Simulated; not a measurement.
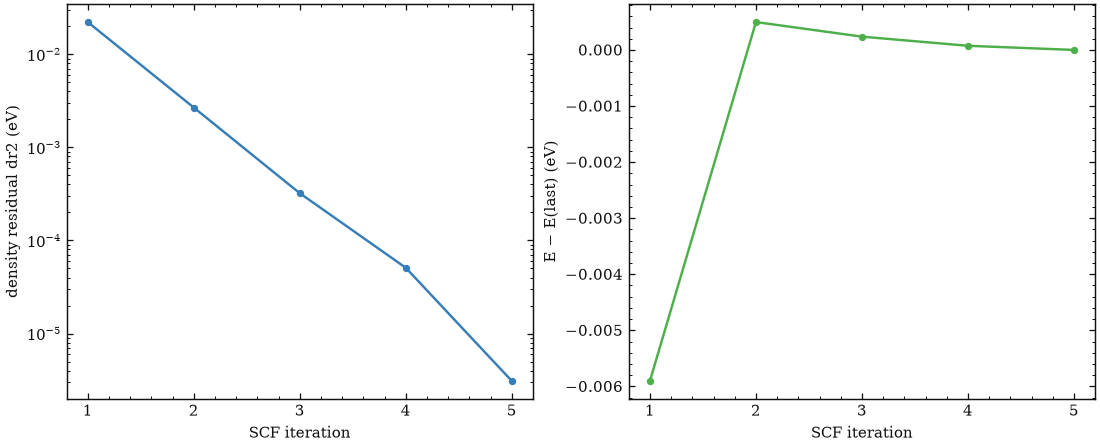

The plot shows the SCF iterations of a calculation: density residual dr2, Harris–Foulkes energy less its last value. The starting density is a sum of atomic densities corrected by a trained network.

- system: CsSnI3 (P1, 10 atoms in the cell)
- method: unnamed code, DFT PBE, scalar-relativistic, plane waves, PAW; cutoff 420 eV, 4×4×2 k-mesh, Gaussian smearing of 0.1 eV

### How did this run end?

It did not finish: the time limit cut it off after 5 iterations. The residual is still falling at the last step (down to 3 × 10⁻⁶).

Timing: the PBE single point behind this was stopped at its time limit after 64 s of wall time on one thread of Intel Xeon at 2.5 GHz (Skylake/Cascade Lake). Shared host; development build.
